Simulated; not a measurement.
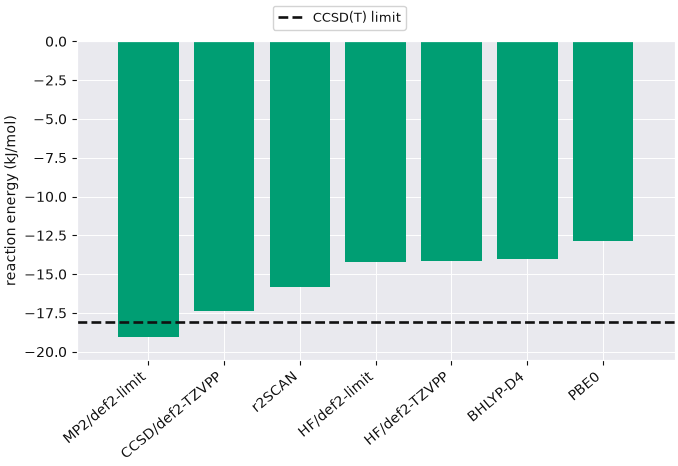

Electronic reaction energy of CH₆AlNSi (C[N]1[AlH][SiH2]1) + C₂H₇N (CNC) → C₃H₉N (CN(C)C) + AlSiNH₄ ([NH]1[AlH][SiH2]1) (SMILES in brackets) at several levels (functionals in def2-TZVPP unless a basis is named), isolated molecules at PBE0-D4 triple-zeta geometries, minima by their frequencies, no zero-point or thermal terms. The line is frozen-core CCSD(T) at the basis limit (MP2 extrapolated from triple and quadruple zeta, plus CCSD(T) less MP2 in a smaller set). No dispersion term is added to r2SCAN and PBE0. The distance of CCSD/def2-TZVPP to the limit includes basis error.

What range do the values span, the line included?

Answer. From −19.0 kJ/mol (MP2/def2-limit) to −12.9 kJ/mol (PBE0).

Give the values.

Answer.
```tsv
level	kJ/mol	less CCSD(T) limit
MP2/def2-limit	−19.0	−1.0
CCSD/def2-TZVPP	−17.3	0.7
r2SCAN	−15.8	2.2
HF/def2-limit	−14.2	3.8
HF/def2-TZVPP	−14.1	3.9
BHLYP-D4	−14.0	4.0
PBE0	−12.9	5.2
CCSD(T) limit	−18.1	0.0
```
